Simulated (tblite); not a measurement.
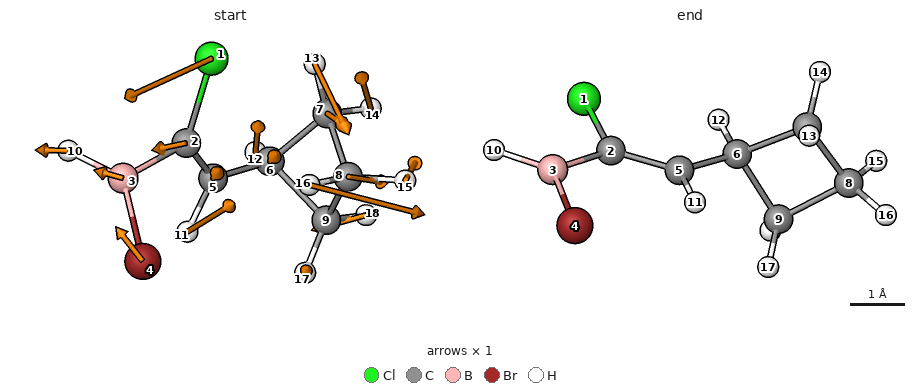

The structure of C$_{6}$H$_{9}$BBrCl before (left) and after (right) a relaxation, at one scale. The orange arrows give the displacements, at their true length.

Style: ball-and-stick. Shown at a tilt.

The calculation used tblite, GFN2-xTB geometry optimisation, gas phase. 

### Describe what moved and what it gained.

The largest move after the best rigid fit is that of Cl1, 2.96 Å. By element the largest moves are Cl 2.96 Å, H 2.54 Å, C 1.21 Å, Br 0.86 Å, B 0.63 Å. Near-neighbour distances that change, for instance: B3–Br4 2.000 → 1.861 Å, C2–B3 1.593 → 1.538 Å, C2–C5 1.291 → 1.346 Å, C6–C7 1.496 → 1.547 Å. Bond angles that change, for instance: C8–C7–H14 106.3° → 116.3°, H17–C9–H18 118.5° → 109.0°, C5–C6–C9 106.1° → 115.4°. Among other motions, torsion angles change about C5–C6 by about 110°, C2–B3 by about 70°, C6–C7 by about 55°. After 203 geometry steps the energy has fallen by 35.8 kcal/mol. Cost: 1.7 s on 1 thread of Arm Neoverse V2, with other jobs on the host.
